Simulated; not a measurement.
Input file:

```
crystal:
  periodic: [false, false, false]
  atoms:
    - {symbol: C, position_ang: [1.163312, -0.487333, -1.675302]}
    - {symbol: Cu, position_ang: [-0.638062, 0.093966, -0.726436]}
    - {symbol: O, position_ang: [-0.542176, -1.873141, -0.038019]}
    - {symbol: Si, position_ang: [0.481868, -2.059670, -1.231791]}
    - {symbol: H, position_ang: [-1.856722, 0.651876, -0.021641]}
    - {symbol: H, position_ang: [1.501696, -0.282216, -2.694110]}
    - {symbol: H, position_ang: [0.476579, -3.319284, -2.027640]}
    - {symbol: H, position_ang: [1.814251, -0.021911, -0.923111]}
basis:
  gaussian:
    orbitals: def2-TZVPD
magnetization:
  spin_polarized: true
  initial_magnetization: 1
hamiltonian:
  xc: {name: PBE0}
output: {forces: true, orbitals: {seedname: orbitals}}
```

Launched as:

```sh
dft run input.yaml --threads 2 --pin off --max-ram 4350MiB --events-out events.jsonl --progress --plain --runs-dir runs
```

Geometry: PBE0-D3(BJ)/pcseg-1.

The calculation used isolated molecule in a Gaussian basis; Kohn-Sham density functional theory, functional PBE0.

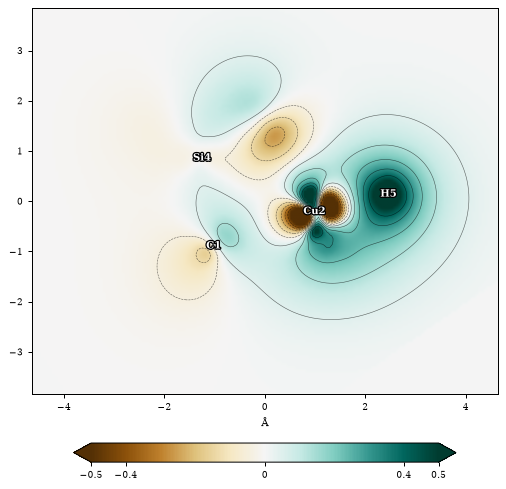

CH$_{4}$CuOSi (doublet). The HOMO−1 (α) on the plane of atoms Cu2, C1 and Si4 (values in Å⁻³ᐟ²; the overall sign is arbitrary).

Where does this orbital lie, and at what energy?

Answer. By Hirshfeld shares it lies mainly on Cu2 (about 45 %), H5 (about 30 %) and O3 (about 15 %). Its energy is −7.52 eV.

Cost: the run behind this (8 atoms in its input) took 20 s of wall time on 2 threads of Arm Neoverse V1. The host was shared, so the time is rough. The program was a development build.
